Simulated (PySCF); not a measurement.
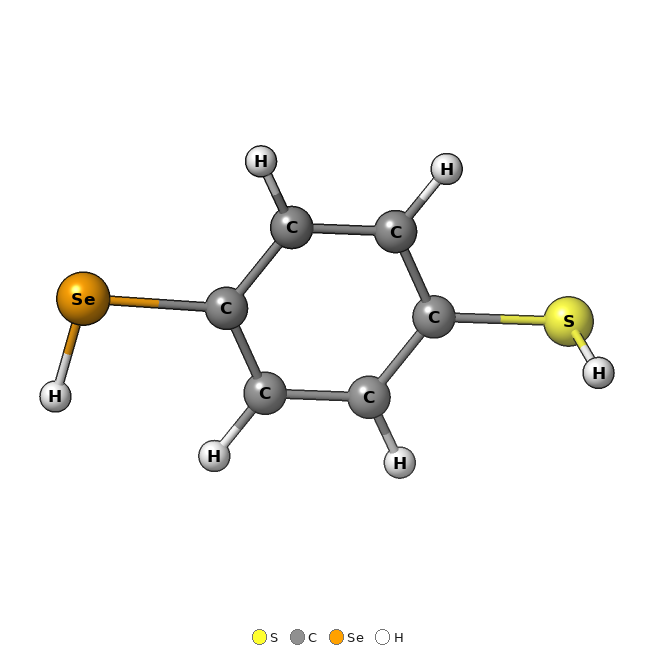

The geometry was computed by an optimisation with GFN2-xTB. No frequency run is at hand to confirm it as a minimum. Method: PBE0/def2-SVPD, gas phase (PySCF 2.14.0). Excitations: vertical, linear response.

What does the calculation give?

The species is C6H6SSe (`Sc1ccc([SeH])cc1`).
- dipole moment: 1.27 D
- HOMO energy (Kohn–Sham orbital): −6.47 eV
- LUMO energy (Kohn–Sham orbital): −0.87 eV
- HOMO–LUMO gap: 5.60 eV
- mean static polarisability: 121.4 bohr³
- lowest vertical singlet excitation: 4.59 eV
- its oscillator strength: 0.001
- brightest of the 6 lowest singlets: 4.89 eV
- its oscillator strength: 0.32

The geometry is semi-empirical. Around Se such bond lengths and angles can be off by a tenth of an ångström or more and by several degrees, and values that hang on the shape move with them.

The TDDFT PBE0/def2-SVPD run behind this (14 atoms in its input) took 71 s of wall time on one thread (processor not recorded).
